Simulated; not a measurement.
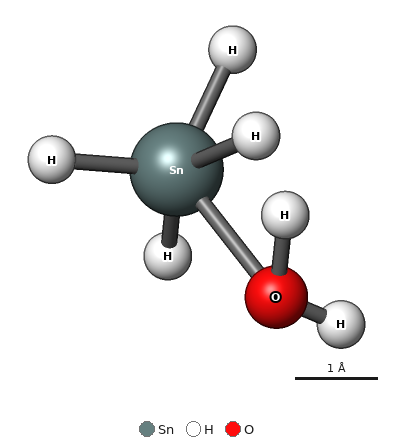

The structure as given in the input (ball-and-stick view, seen at a tilt). Sticks mark near contacts.

**Molecular dynamics of SnH6O (part 1 of 5)**

The run: molecular dynamics of SnH6O. Method and program: RKS PBE-D4/def2-TZVP.

It belongs to a series of runs on one base structure; here: dynamics from the highest image of the converged band.

Input file
```yaml
crystal:
  periodic: [false, false, false]
  atoms:
    - { symbol: Sn, position_ang: [-0.213781, 0.040039, -0.257017] }
    - { symbol: H, position_ang: [-0.32729, 0.720684, 1.742224] }
    - { symbol: H, position_ang: [1.318802, -0.61194, 0.178247] }
    - { symbol: H, position_ang: [-0.212549, 1.650746, -0.839768] }
    - { symbol: H, position_ang: [-0.890539, -1.010533, -1.45933] }
    - { symbol: O, position_ang: [-2.041363, -0.345489, 0.951872] }
    - { symbol: H, position_ang: [-2.290034, -1.268343, 1.153593] }
    - { symbol: H, position_ang: [-1.239947, 0.195136, 1.67608] }
basis:
  gaussian: { orbitals: def2-TZVP }
hamiltonian:
  xc: pbe
  dispersion: d4
md:
  timestep: 0.5
  n_steps: 200
  ensemble: nve
  temperature: 300.0
  initial_velocities: maxwell_boltzmann
  seed: 5227
```

Command:
```bash
dft run input.yaml --threads 4 --pin off --max-ram 5120MiB --backend cpu --events-out ev --progress --plain --runs-dir out
```

Log
```
Engine: dft, aarch64-unknown-linux-gnu
Functional definition: PBE
  parameter kappa = 0.804
  parameter beta = 0.06672455060314922
  exchange = pbe_x(kappa = kappa, mu = beta*pi^2/3)
  correlation = pbe_c(beta = beta)
803 factors; their error is unknown
mean field evaluation 1: about -7965.7644 eV, gradient 6.2e1 eV
mean field evaluation 2: about -7906.0399 eV, gradient 1.7e2 eV
mean field evaluation 4: about -7972.1681 eV, gradient 8.2e0 eV
mean field evaluation 8: about -7972.3295 eV, gradient 1.6e-1 eV
mean field evaluation 16: about -7972.3196 eV, gradient 2.2e-4 eV
mean field -7972.31955626 eV, -292.9773398603 hartree, gradient 2.3e-5 eV, S^2 0.000000; 0 other end points of the search recorded, 0 dependent functions left out
the calculation of the forces begins
reference -7972.31960619 eV, -292.9773416953 hartree; 18, 18 occupied and 99, 99 virtual orbitals, 803 factors
md step     0: t =     0.00 fs  T =   300.0 K  F+E_penalty+E_count = -7972.43430453 eV  E_kin = 0.232668 eV  conserved = -7972.20163654 eV  (26 SCF iters)
these checks for a lower state are left out or cut short: starts, cluster_reference, orbital_swaps, neighbouring_geometries, increment
803 factors; their error is unknown
mean field -7972.31781187 eV, -292.9772757551 hartree, gradient 2.1e-5 eV, S^2 0.000000; 0 other end points of the search recorded, 0 dependent functions left out
the calculation of the forces begins
reference -7972.31786183 eV, -292.9772775912 hartree; 18, 18 occupied and 99, 99 virtual orbitals, 803 factors
md step     1: t =     0.50 fs  T =   296.7 K  F+E_penalty+E_count = -7972.43174411 eV  E_kin = 0.230119 eV  conserved = -7972.20162478 eV  (28 SCF iters)
[... from here on the SCF iterations and repeated set-up lines of each step are left out, up to the last step ...]
md step     2: t =     1.00 fs  T =   286.9 K  F+E_penalty+E_count = -7972.42409118 eV  E_kin = 0.222508 eV  conserved = -7972.20158306 eV  (28 SCF iters)
md step     3: t =     1.50 fs  T =   271.4 K  F+E_penalty+E_count = -7972.41202495 eV  E_kin = 0.210509 eV  conserved = -7972.20151549 eV  (28 SCF iters)
md step     4: t =     2.00 fs  T =   251.7 K  F+E_penalty+E_count = -7972.39663160 eV  E_kin = 0.195202 eV  conserved = -7972.20142951 eV  (28 SCF iters)
md step     5: t =     2.50 fs  T =   229.4 K  F+E_penalty+E_count = -7972.37928642 eV  E_kin = 0.177952 eV  conserved = -7972.20133468 eV  (30 SCF iters)
md step     6: t =     3.00 fs  T =   206.6 K  F+E_penalty+E_count = -7972.36150378 eV  E_kin = 0.160263 eV  conserved = -7972.20124113 eV  (29 SCF iters)
md step     7: t =     3.50 fs  T =   185.2 K  F+E_penalty+E_count = -7972.34477671 eV  E_kin = 0.143618 eV  conserved = -7972.20115858 eV  (31 SCF iters)
md step     8: t =     4.00 fs  T =   166.8 K  F+E_penalty+E_count = -7972.33042408 eV  E_kin = 0.129329 eV  conserved = -7972.20109523 eV  (31 SCF iters)
md step     9: t =     4.50 fs  T =   152.7 K  F+E_penalty+E_count = -7972.31945896 eV  E_kin = 0.118402 eV  conserved = -7972.20105740 eV  (30 SCF iters)
md step    10: t =     5.00 fs  T =   143.7 K  F+E_penalty+E_count = -7972.31248775 eV  E_kin = 0.111439 eV  conserved = -7972.20104855 eV  (30 SCF iters)
md step    11: t =     5.50 fs  T =   140.0 K  F+E_penalty+E_count = -7972.30965551 eV  E_kin = 0.108587 eV  conserved = -7972.20106892 eV  (30 SCF iters)
md step    12: t =     6.00 fs  T =   141.2 K  F+E_penalty+E_count = -7972.31064666 eV  E_kin = 0.109532 eV  conserved = -7972.20111423 eV  (30 SCF iters)
md step    13: t =     6.50 fs  T =   146.4 K  F+E_penalty+E_count = -7972.31474693 eV  E_kin = 0.113569 eV  conserved = -7972.20117760 eV  (30 SCF iters)
md step    14: t =     7.00 fs  T =   154.3 K  F+E_penalty+E_count = -7972.32095249 eV  E_kin = 0.119702 eV  conserved = -7972.20125031 eV  (30 SCF iters)
md step    15: t =     7.50 fs  T =   163.5 K  F+E_penalty+E_count = -7972.32811052 eV  E_kin = 0.126788 eV  conserved = -7972.20132247 eV  (29 SCF iters)
md step    16: t =     8.00 fs  T =   172.4 K  F+E_penalty+E_count = -7972.33507368 eV  E_kin = 0.133689 eV  conserved = -7972.20138484 eV  (28 SCF iters)
md step    17: t =     8.50 fs  T =   179.8 K  F+E_penalty+E_count = -7972.34084914 eV  E_kin = 0.139419 eV  conserved = -7972.20142974 eV  (27 SCF iters)
md step    18: t =     9.00 fs  T =   184.7 K  F+E_penalty+E_count = -7972.34472744 eV  E_kin = 0.143277 eV  conserved = -7972.20145083 eV  (29 SCF iters)
md step    19: t =     9.50 fs  T =   186.9 K  F+E_penalty+E_count = -7972.34638372 eV  E_kin = 0.144940 eV  conserved = -7972.20144412 eV  (29 SCF iters)
md step    20: t =    10.00 fs  T =   186.4 K  F+E_penalty+E_count = -7972.34594438 eV  E_kin = 0.144537 eV  conserved = -7972.20140735 eV  (29 SCF iters)
md step    21: t =    10.50 fs  T =   184.0 K  F+E_penalty+E_count = -7972.34402111 eV  E_kin = 0.142681 eV  conserved = -7972.20134042 eV  (29 SCF iters)
md step    22: t =    11.00 fs  T =   181.1 K  F+E_penalty+E_count = -7972.34171292 eV  E_kin = 0.140468 eV  conserved = -7972.20124458 eV  (29 SCF iters)
md step    23: t =    11.50 fs  T =   179.8 K  F+E_penalty+E_count = -7972.34058104 eV  E_kin = 0.139458 eV  conserved = -7972.20112284 eV  (29 SCF iters)
md step    24: t =    12.00 fs  T =   182.6 K  F+E_penalty+E_count = -7972.34259438 eV  E_kin = 0.141613 eV  conserved = -7972.20098088 eV  (29 SCF iters)
md step    25: t =    12.50 fs  T =   192.4 K  F+E_penalty+E_count = -7972.35003688 eV  E_kin = 0.149209 eV  conserved = -7972.20082816 eV  (29 SCF iters)
md step    26: t =    13.00 fs  T =   212.3 K  F+E_penalty+E_count = -7972.36535540 eV  E_kin = 0.164673 eV  conserved = -7972.20068207 eV  (29 SCF iters)
md step    27: t =    13.50 fs  T =   245.4 K  F+E_penalty+E_count = -7972.39089462 eV  E_kin = 0.190319 eV  conserved = -7972.20057548 eV  (29 SCF iters)
md step    28: t =    14.00 fs  T =   293.8 K  F+E_penalty+E_count = -7972.42841271 eV  E_kin = 0.227845 eV  conserved = -7972.20056766 eV  (29 SCF iters)
md step    29: t =    14.50 fs  T =   357.8 K  F+E_penalty+E_count = -7972.47823860 eV  E_kin = 0.277494 eV  conserved = -7972.20074504 eV  (28 SCF iters)
md step    30: t =    15.00 fs  T =   434.6 K  F+E_penalty+E_count = -7972.53808928 eV  E_kin = 0.337031 eV  conserved = -7972.20105783 eV  (28 SCF iters, 3 dispersion substeps)
md step    31: t =    15.50 fs  T =   518.6 K  F+E_penalty+E_count = -7972.60377522 eV  E_kin = 0.402218 eV  conserved = -7972.20155708 eV  (28 SCF iters, 3 dispersion substeps)
md step    32: t =    16.00 fs  T =   605.2 K  F+E_penalty+E_count = -7972.67185331 eV  E_kin = 0.469402 eV  conserved = -7972.20245150 eV  (29 SCF iters, 3 dispersion substeps)
md step    33: t =    16.50 fs  T =   679.9 K  F+E_penalty+E_count = -7972.73091933 eV  E_kin = 0.527329 eV  conserved = -7972.20359006 eV  (29 SCF iters, 3 dispersion substeps)
md step    34: t =    17.00 fs  T =   724.0 K  F+E_penalty+E_count = -7972.76577589 eV  E_kin = 0.561517 eV  conserved = -7972.20425840 eV  (28 SCF iters, 3 dispersion substeps)
md step    35: t =    17.50 fs  T =   732.2 K  F+E_penalty+E_count = -7972.77129259 eV  E_kin = 0.567870 eV  conserved = -7972.20342302 eV  (28 SCF iters, 3 dispersion substeps)
md step    36: t =    18.00 fs  T =   727.7 K  F+E_penalty+E_count = -7972.76530578 eV  E_kin = 0.564349 eV  conserved = -7972.20095635 eV  (28 SCF iters, 3 dispersion substeps)
md step    37: t =    18.50 fs  T =   757.8 K  F+E_penalty+E_count = -7972.78681747 eV  E_kin = 0.587707 eV  conserved = -7972.19911063 eV  (28 SCF iters, 3 dispersion substeps)
md step    38: t =    19.00 fs  T =   854.0 K  F+E_penalty+E_count = -7972.86263550 eV  E_kin = 0.662319 eV  conserved = -7972.20031661 eV  (28 SCF iters, 3 dispersion substeps)
md step    39: t =    19.50 fs  T =   994.8 K  F+E_penalty+E_count = -7972.97486035 eV  E_kin = 0.771549 eV  conserved = -7972.20331095 eV  (28 SCF iters, 3 dispersion substeps)
md step    40: t =    20.00 fs  T =  1125.6 K  F+E_penalty+E_count = -7973.07812783 eV  E_kin = 0.872994 eV  conserved = -7972.20513408 eV  (28 SCF iters, 3 dispersion substeps)
md step    41: t =    20.50 fs  T =  1207.7 K  F+E_penalty+E_count = -7973.14160938 eV  E_kin = 0.936662 eV  conserved = -7972.20494780 eV  (28 SCF iters, 3 dispersion substeps)
md step    42: t =    21.00 fs  T =  1238.9 K  F+E_penalty+E_count = -7973.16448297 eV  E_kin = 0.960813 eV  conserved = -7972.20366961 eV  (28 SCF iters, 3 dispersion substeps)
md step    43: t =    21.50 fs  T =  1241.7 K  F+E_penalty+E_count = -7973.16534486 eV  E_kin = 0.962996 eV  conserved = -7972.20234928 eV  (29 SCF iters, 3 dispersion substeps)
md step    44: t =    22.00 fs  T =  1241.1 K  F+E_penalty+E_count = -7973.16396605 eV  E_kin = 0.962510 eV  conserved = -7972.20145618 eV  (28 SCF iters, 3 dispersion substeps)
md step    45: t =    22.50 fs  T =  1251.3 K  F+E_penalty+E_count = -7973.17117295 eV  E_kin = 0.970430 eV  conserved = -7972.20074254 eV  (28 SCF iters, 3 dispersion substeps)
md step    46: t =    23.00 fs  T =  1285.3 K  F+E_penalty+E_count = -7973.19722220 eV  E_kin = 0.996816 eV  conserved = -7972.20040587 eV  (28 SCF iters, 3 dispersion substeps)
md step    47: t =    23.50 fs  T =  1350.2 K  F+E_penalty+E_count = -7973.24778823 eV  E_kin = 1.047155 eV  conserved = -7972.20063291 eV  (28 SCF iters, 3 dispersion substeps)
md step    48: t =    24.00 fs  T =  1440.6 K  F+E_penalty+E_count = -7973.31864164 eV  E_kin = 1.117293 eV  conserved = -7972.20134913 eV  (28 SCF iters, 3 dispersion substeps)
md step    49: t =    24.50 fs  T =  1545.1 K  F+E_penalty+E_count = -7973.40079929 eV  E_kin = 1.198320 eV  conserved = -7972.20247919 eV  (29 SCF iters, 3 dispersion substeps)
md step    50: t =    25.00 fs  T =  1644.3 K  F+E_penalty+E_count = -7973.47971186 eV  E_kin = 1.275278 eV  conserved = -7972.20443377 eV  (28 SCF iters, 3 dispersion substeps)
md step    51: t =    25.50 fs  T =  1701.7 K  F+E_penalty+E_count = -7973.52597498 eV  E_kin = 1.319778 eV  conserved = -7972.20619653 eV  (29 SCF iters, 3 dispersion substeps)
md step    52: t =    26.00 fs  T =  1689.9 K  F+E_penalty+E_count = -7973.51650425 eV  E_kin = 1.310620 eV  conserved = -7972.20588440 eV  (29 SCF iters, 3 dispersion substeps)
md step    53: t =    26.50 fs  T =  1625.2 K  F+E_penalty+E_count = -7973.46275235 eV  E_kin = 1.260448 eV  conserved = -7972.20230436 eV  (28 SCF iters, 3 dispersion substeps)
md step    54: t =    27.00 fs  T =  1577.3 K  F+E_penalty+E_count = -7973.42179327 eV  E_kin = 1.223280 eV  conserved = -7972.19851372 eV  (28 SCF iters, 3 dispersion substeps)
md step    55: t =    27.50 fs  T =  1610.3 K  F+E_penalty+E_count = -7973.44845797 eV  E_kin = 1.248857 eV  conserved = -7972.19960090 eV  (28 SCF iters, 3 dispersion substeps)
md step    56: t =    28.00 fs  T =  1706.0 K  F+E_penalty+E_count = -7973.52713682 eV  E_kin = 1.323076 eV  conserved = -7972.20406110 eV  (29 SCF iters, 3 dispersion substeps)
md step    57: t =    28.50 fs  T =  1785.8 K  F+E_penalty+E_count = -7973.59153492 eV  E_kin = 1.384978 eV  conserved = -7972.20655669 eV  (28 SCF iters, 3 dispersion substeps)
md step    58: t =    29.00 fs  T =  1796.1 K  F+E_penalty+E_count = -7973.59885326 eV  E_kin = 1.392990 eV  conserved = -7972.20586349 eV  (29 SCF iters, 3 dispersion substeps)
md step    59: t =    29.50 fs  T =  1740.6 K  F+E_penalty+E_count = -7973.55368271 eV  E_kin = 1.349902 eV  conserved = -7972.20378111 eV  (29 SCF iters, 3 dispersion substeps)
md step    60: t =    30.00 fs  T =  1655.4 K  F+E_penalty+E_count = -7973.48579344 eV  E_kin = 1.283857 eV  conserved = -7972.20193607 eV  (29 SCF iters, 3 dispersion substeps)
md step    61: t =    30.50 fs  T =  1575.5 K  F+E_penalty+E_count = -7973.42278544 eV  E_kin = 1.221927 eV  conserved = -7972.20085833 eV  (29 SCF iters, 3 dispersion substeps)
md step    62: t =    31.00 fs  T =  1520.3 K  F+E_penalty+E_count = -7973.37929293 eV  E_kin = 1.179093 eV  conserved = -7972.20019992 eV  (28 SCF iters, 3 dispersion substeps)
md step    63: t =    31.50 fs  T =  1502.0 K  F+E_penalty+E_count = -7973.36505058 eV  E_kin = 1.164866 eV  conserved = -7972.20018435 eV  (28 SCF iters, 3 dispersion substeps)
md step    64: t =    32.00 fs  T =  1521.0 K  F+E_penalty+E_count = -7973.38041197 eV  E_kin = 1.179618 eV  conserved = -7972.20079379 eV  (28 SCF iters, 3 dispersion substeps)
md step    65: t =    32.50 fs  T =  1566.8 K  F+E_penalty+E_count = -7973.41705387 eV  E_kin = 1.215122 eV  conserved = -7972.20193202 eV  (28 SCF iters, 3 dispersion substeps)
md step    66: t =    33.00 fs  T =  1619.0 K  F+E_penalty+E_count = -7973.45954369 eV  E_kin = 1.255655 eV  conserved = -7972.20388874 eV  (29 SCF iters, 3 dispersion substeps)
md step    67: t =    33.50 fs  T =  1640.3 K  F+E_penalty+E_count = -7973.47808707 eV  E_kin = 1.272175 eV  conserved = -7972.20591231 eV  (28 SCF iters, 3 dispersion substeps)
md step    68: t =    34.00 fs  T =  1597.1 K  F+E_penalty+E_count = -7973.44475928 eV  E_kin = 1.238609 eV  conserved = -7972.20615064 eV  (28 SCF iters, 3 dispersion substeps)
md step    69: t =    34.50 fs  T =  1495.4 K  F+E_penalty+E_count = -7973.36266160 eV  E_kin = 1.159754 eV  conserved = -7972.20290735 eV  (28 SCF iters, 3 dispersion substeps)
md step    70: t =    35.00 fs  T =  1401.1 K  F+E_penalty+E_count = -7973.28509083 eV  E_kin = 1.086653 eV  conserved = -7972.19843755 eV  (29 SCF iters, 3 dispersion substeps)
md step    71: t =    35.50 fs  T =  1391.1 K  F+E_penalty+E_count = -7973.27736971 eV  E_kin = 1.078856 eV  conserved = -7972.19851334 eV  (28 SCF iters, 3 dispersion substeps)
md step    72: t =    36.00 fs  T =  1463.9 K  F+E_penalty+E_count = -7973.33840052 eV  E_kin = 1.135368 eV  conserved = -7972.20303300 eV  (29 SCF iters, 3 dispersion substeps)
md step    73: t =    36.50 fs  T =  1541.8 K  F+E_penalty+E_count = -7973.40200269 eV  E_kin = 1.195796 eV  conserved = -7972.20620698 eV  (29 SCF iters, 3 dispersion substeps)
md step    74: t =    37.00 fs  T =  1560.0 K  F+E_penalty+E_count = -7973.41578029 eV  E_kin = 1.209881 eV  conserved = -7972.20589929 eV  (29 SCF iters, 3 dispersion substeps)
md step    75: t =    37.50 fs  T =  1513.6 K  F+E_penalty+E_count = -7973.37769783 eV  E_kin = 1.173858 eV  conserved = -7972.20383992 eV  (29 SCF iters, 3 dispersion substeps)
md step    76: t =    38.00 fs  T =  1436.6 K  F+E_penalty+E_count = -7973.31604447 eV  E_kin = 1.114204 eV  conserved = -7972.20184091 eV  (29 SCF iters, 3 dispersion substeps)
md step    77: t =    38.50 fs  T =  1367.1 K  F+E_penalty+E_count = -7973.26091753 eV  E_kin = 1.060302 eV  conserved = -7972.20061601 eV  (28 SCF iters, 3 dispersion substeps)
md step    78: t =    39.00 fs  T =  1327.8 K  F+E_penalty+E_count = -7973.22978684 eV  E_kin = 1.029811 eV  conserved = -7972.19997595 eV  (29 SCF iters, 3 dispersion substeps)
md step    79: t =    39.50 fs  T =  1330.7 K  F+E_penalty+E_count = -7973.23204336 eV  E_kin = 1.032046 eV  conserved = -7972.19999734 eV  (29 SCF iters, 3 dispersion substeps)
md step    80: t =    40.00 fs  T =  1375.6 K  F+E_penalty+E_count = -7973.26753261 eV  E_kin = 1.066858 eV  conserved = -7972.20067429 eV  (29 SCF iters, 3 dispersion substeps)
md step    81: t =    40.50 fs  T =  1450.1 K  F+E_penalty+E_count = -7973.32662710 eV  E_kin = 1.124653 eV  conserved = -7972.20197405 eV  (29 SCF iters, 3 dispersion substeps)
md step    82: t =    41.00 fs  T =  1529.7 K  F+E_penalty+E_count = -7973.39042240 eV  E_kin = 1.186380 eV  conserved = -7972.20404232 eV  (29 SCF iters, 3 dispersion substeps)
md step    83: t =    41.50 fs  T =  1575.3 K  F+E_penalty+E_count = -7973.42776056 eV  E_kin = 1.221711 eV  conserved = -7972.20604928 eV  (29 SCF iters, 3 dispersion substeps)
md step    84: t =    42.00 fs  T =  1554.5 K  F+E_penalty+E_count = -7973.41170011 eV  E_kin = 1.205597 eV  conserved = -7972.20610352 eV  (28 SCF iters, 3 dispersion substeps)
md step    85: t =    42.50 fs  T =  1477.3 K  F+E_penalty+E_count = -7973.34837983 eV  E_kin = 1.145764 eV  conserved = -7972.20261540 eV  (29 SCF iters, 3 dispersion substeps)
md step    86: t =    43.00 fs  T =  1413.4 K  F+E_penalty+E_count = -7973.29442074 eV  E_kin = 1.096180 eV  conserved = -7972.19824065 eV  (29 SCF iters, 3 dispersion substeps)
md step    87: t =    43.50 fs  T =  1437.2 K  F+E_penalty+E_count = -7973.31342466 eV  E_kin = 1.114647 eV  conserved = -7972.19877802 eV  (29 SCF iters, 3 dispersion substeps)
md step    88: t =    44.00 fs  T =  1539.7 K  F+E_penalty+E_count = -7973.39766825 eV  E_kin = 1.194161 eV  conserved = -7972.20350738 eV  (29 SCF iters, 3 dispersion substeps)
md step    89: t =    44.50 fs  T =  1638.8 K  F+E_penalty+E_count = -7973.47748529 eV  E_kin = 1.270954 eV  conserved = -7972.20653103 eV  (29 SCF iters, 3 dispersion substeps)
md step    90: t =    45.00 fs  T =  1671.1 K  F+E_penalty+E_count = -7973.50213877 eV  E_kin = 1.296075 eV  conserved = -7972.20606355 eV  (29 SCF iters, 3 dispersion substeps)
md step    91: t =    45.50 fs  T =  1634.8 K  F+E_penalty+E_count = -7973.47185189 eV  E_kin = 1.267890 eV  conserved = -7972.20396140 eV  (29 SCF iters, 3 dispersion substeps)
md step    92: t =    46.00 fs  T =  1564.6 K  F+E_penalty+E_count = -7973.41538588 eV  E_kin = 1.213425 eV  conserved = -7972.20196094 eV  (29 SCF iters, 3 dispersion substeps)
md step    93: t =    46.50 fs  T =  1498.3 K  F+E_penalty+E_count = -7973.36269466 eV  E_kin = 1.161993 eV  conserved = -7972.20070118 eV  (29 SCF iters, 3 dispersion substeps)
md step    94: t =    47.00 fs  T =  1460.1 K  F+E_penalty+E_count = -7973.33248991 eV  E_kin = 1.132400 eV  conserved = -7972.20008970 eV  (29 SCF iters, 3 dispersion substeps)
md step    95: t =    47.50 fs  T =  1462.1 K  F+E_penalty+E_count = -7973.33410409 eV  E_kin = 1.133937 eV  conserved = -7972.20016707 eV  (29 SCF iters, 3 dispersion substeps)
md step    96: t =    48.00 fs  T =  1502.8 K  F+E_penalty+E_count = -7973.36642055 eV  E_kin = 1.165497 eV  conserved = -7972.20092403 eV  (28 SCF iters, 3 dispersion substeps)
md step    97: t =    48.50 fs  T =  1567.7 K  F+E_penalty+E_count = -7973.41822342 eV  E_kin = 1.215813 eV  conserved = -7972.20241012 eV  (28 SCF iters, 3 dispersion substeps)
md step    98: t =    49.00 fs  T =  1628.0 K  F+E_penalty+E_count = -7973.46712967 eV  E_kin = 1.262574 eV  conserved = -7972.20455553 eV  (29 SCF iters, 3 dispersion substeps)
md step    99: t =    49.50 fs  T =  1644.2 K  F+E_penalty+E_count = -7973.48146333 eV  E_kin = 1.275137 eV  conserved = -7972.20632614 eV  (28 SCF iters, 3 dispersion substeps)
md step   100: t =    50.00 fs  T =  1590.3 K  F+E_penalty+E_count = -7973.43909228 eV  E_kin = 1.233407 eV  conserved = -7972.20568517 eV  (28 SCF iters, 3 dispersion substeps)
md step   101: t =    50.50 fs  T =  1489.6 K  F+E_penalty+E_count = -7973.35686373 eV  E_kin = 1.155310 eV  conserved = -7972.20155324 eV  (27 SCF iters, 3 dispersion substeps)
md step   102: t =    51.00 fs  T =  1420.8 K  F+E_penalty+E_count = -7973.29969305 eV  E_kin = 1.101954 eV  conserved = -7972.19773934 eV  (29 SCF iters, 3 dispersion substeps)
md step   103: t =    51.50 fs  T =  1447.9 K  F+E_penalty+E_count = -7973.32243574 eV  E_kin = 1.122917 eV  conserved = -7972.19951901 eV  (29 SCF iters, 3 dispersion substeps)
md step   104: t =    52.00 fs  T =  1541.3 K  F+E_penalty+E_count = -7973.39975606 eV  E_kin = 1.195393 eV  conserved = -7972.20436355 eV  (29 SCF iters, 3 dispersion substeps)
md step   105: t =    52.50 fs  T =  1614.9 K  F+E_penalty+E_count = -7973.45912553 eV  E_kin = 1.252487 eV  conserved = -7972.20663903 eV  (28 SCF iters, 3 dispersion substeps)
md step   106: t =    53.00 fs  T =  1617.4 K  F+E_penalty+E_count = -7973.46000099 eV  E_kin = 1.254355 eV  conserved = -7972.20564576 eV  (28 SCF iters, 3 dispersion substeps)
md step   107: t =    53.50 fs  T =  1557.0 K  F+E_penalty+E_count = -7973.41100014 eV  E_kin = 1.207550 eV  conserved = -7972.20344976 eV  (28 SCF iters, 3 dispersion substeps)
md step   108: t =    54.00 fs  T =  1471.7 K  F+E_penalty+E_count = -7973.34296073 eV  E_kin = 1.141404 eV  conserved = -7972.20155691 eV  (28 SCF iters, 3 dispersion substeps)
```

The PBE-D4/def2-TZVP dynamics run behind this (8 atoms in its input) needed 1.9 min on 4 threads of Arm Neoverse V2, with a peak memory of 0.18 GiB. The host was shared, and the program was a development build.
